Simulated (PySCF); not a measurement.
## Electronic structure of CH7NO4Si2 (SMILES O=CN[SiH2]O[SiH](O)O) in real space

```xyz
15

O     1.4823   -1.4801    0.1346
C     2.1314   -0.5899   -0.3717
N     1.8742    0.7115   -0.2220
Si    0.5482    1.3204    0.7905
O    -0.8601    0.7607    0.3049
Si   -1.9319   -0.4921    0.1588
O    -1.1668   -1.7654   -0.4568
O    -3.1385   -0.0343   -0.8053
H     3.0056   -0.8121   -1.0133
H     2.4903    1.3503   -0.6975
H     0.8503    0.9106    2.1547
H     0.5541    2.7474    0.4953
H    -2.5485   -0.6626    1.4556
H    -0.2476   -1.9161   -0.1946
H    -3.0474   -0.0403   -1.7552
```

Geometry: GFN2-xTB.

The calculation used PBE0/pcSseg-1, SCF density, gas phase, non-relativistic (PySCF 2.14.0).

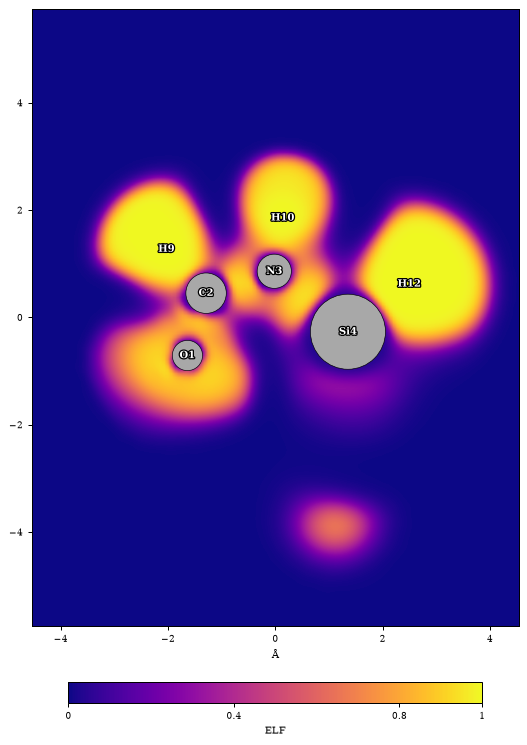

Figure 1. ELF on the plane of atoms C2, N3 and Si4. Grey discs cover the atomic cores.

What does the map show?

The section cuts through O, C, N, Si and H sites.
C–O (1.21 Å): the ELF peaks at about 0.85 between the atoms: a multiple bond.
C–N (1.33 Å): the ELF peaks at about 0.90 between the atoms, as expected for a covalent bond.
Si–N (1.78 Å): the ELF peaks at about 0.95 between the atoms; a polar covalent bond.
N–H (1.01 Å): the ELF climbs to about 1 towards the hydrogen, as it does in any bond to H; an ordinary covalent bond to hydrogen.
The ELF also peaks beside O1, away from the bonds: lone-pair regions.

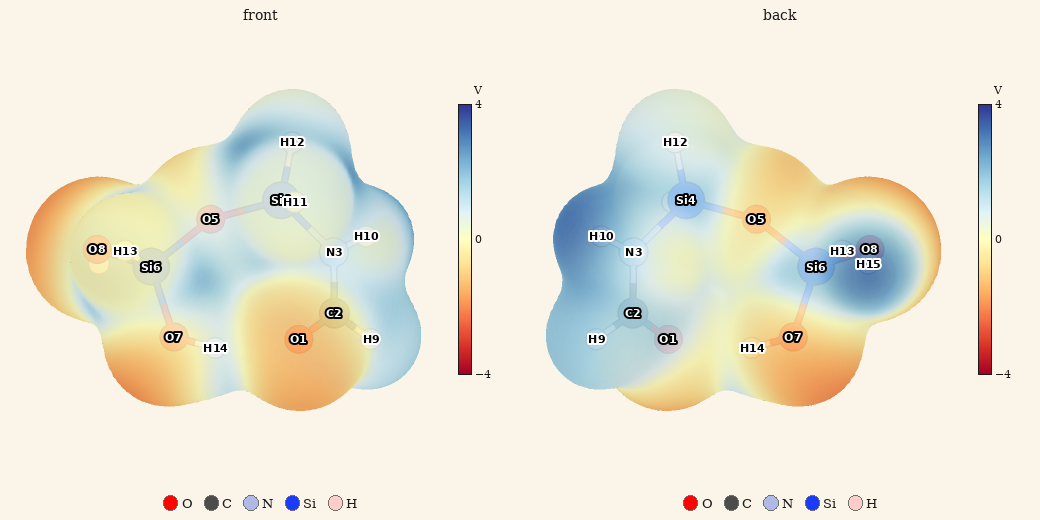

Figure 2. The electrostatic potential painted on the density surface at 0.004 e/bohr³, seen from the front and from behind; the colour scale runs from red (negative) to blue (positive).

Which sites attract a positive test charge, and which a negative one?

A positive charge is drawn to the negative regions and a negative charge to the positive ones. The most negative region (about −1.9 V) lies over O7, the most positive (about +3.2 V) over H10 and H15. O7 is a likely acceptor of a hydrogen bond.

Run time: the PBE0/pcSseg-1 NMR shielding run behind this (15 atoms in its input) needed 44 s (wall time) on one thread of Arm Neoverse V1, with a peak memory of 0.83 GiB. The host was shared with other jobs, which can slow a run.
